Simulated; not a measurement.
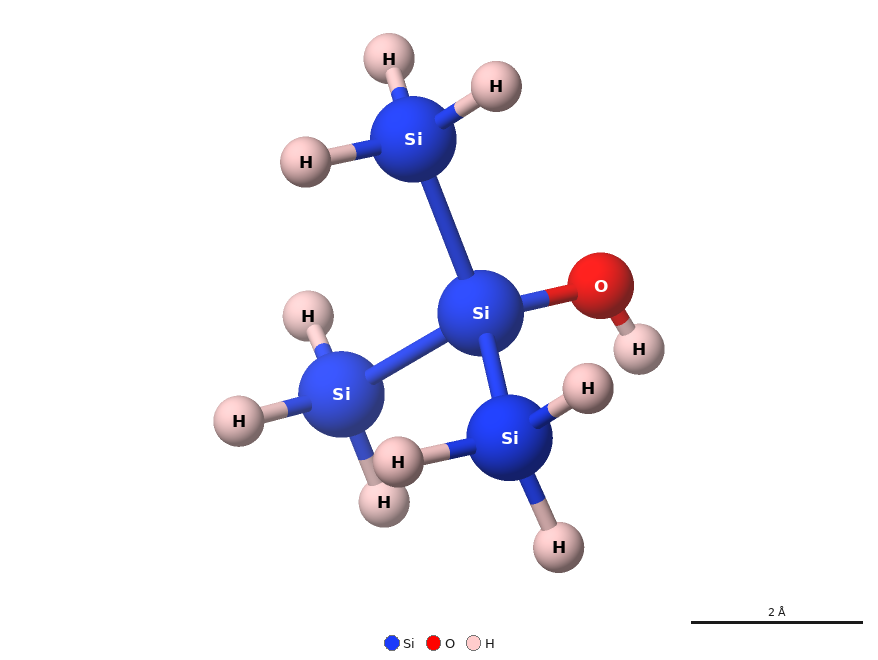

The picture shows a molecular structure as a ball-and-stick model. Every bond is drawn as one stick, whatever its order.

The computed structure is the end point of a PBE0-D4/def2-TZVP optimisation. No frequency run is at hand to confirm it as a minimum.

Question: What is the molecular formula?

Answer: H₁₀OSi₄, 15 atoms: 10 hydrogen, 1 oxygen and 4 silicon.

Question: How many sets of symmetry-equivalent atoms are there?

Answer: 10: 1 Si, 1 Si, 1 O, 2 Si, 2 H, 1 H, 1 H, 2 H, 2 H, 2 H.

Question: What is the point group of this geometry?

Answer: Cs.

Question: Count the bonded pairs by element.

Answer: 9 Si–H, 3 Si–Si, 1 O–Si, 1 O–H. Sticks follow a distance rule.

Timing: the PBE0-D4/def2-TZVP relaxation behind this (15 atoms in its input) needed 15 s on one NVIDIA H100 GPU, with 4 threads (processor not recorded). The GPU was shared with other jobs. The program was a development build.
